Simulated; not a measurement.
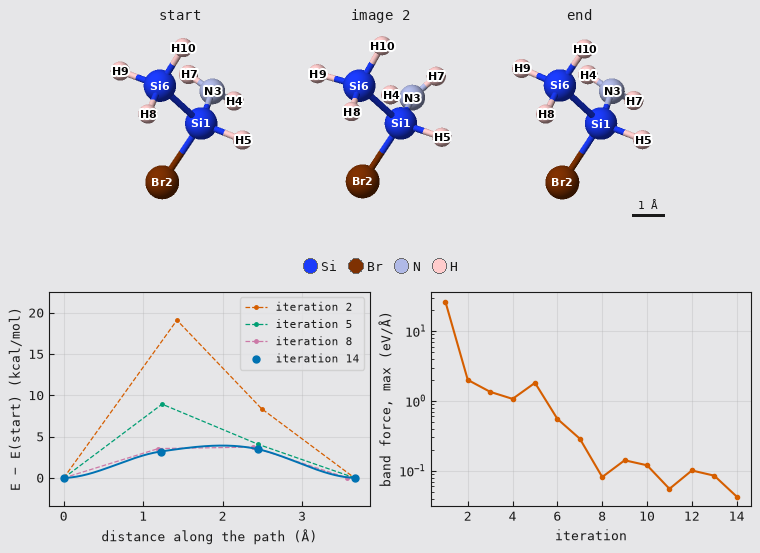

A search for the minimum-energy path of Si2NH6Br by the nudged elastic band. Images are numbered from 0 (start) to 3 (end). The plot follows the band through its iterations. A ball-and-stick model, seen from a free direction.

The calculation used an electronic-structure code, RKS PBE0-D4/def2-SVP. Settings: 2 movable images; no climbing image; force threshold 0.05 eV/Å; iteration limit 60; starting path through a guess of the saddle point.

Judge this run.

The run is converged, with reservations. The band converged in 14 iterations. The largest component of the band force went from 27 to 0.043 eV/Å. No image climbed, so unless symmetry puts the highest image on the saddle point, the true maximum along this path can be higher. So few images resolve the path coarsely. The first iteration put the highest image at 84.95 kcal/mol. The two ends have the same energy, and the highest point, image 2, lies 3.49 kcal/mol above the start.

Cost: the PBE0-D4/def2-SVP path search behind this (10 atoms in its input) took 49 s of wall time on 2 threads of Intel Xeon 6975P-C (Granite Rapids), with a peak memory of 0.29 GiB. The host was shared with other jobs. The program was a development build.
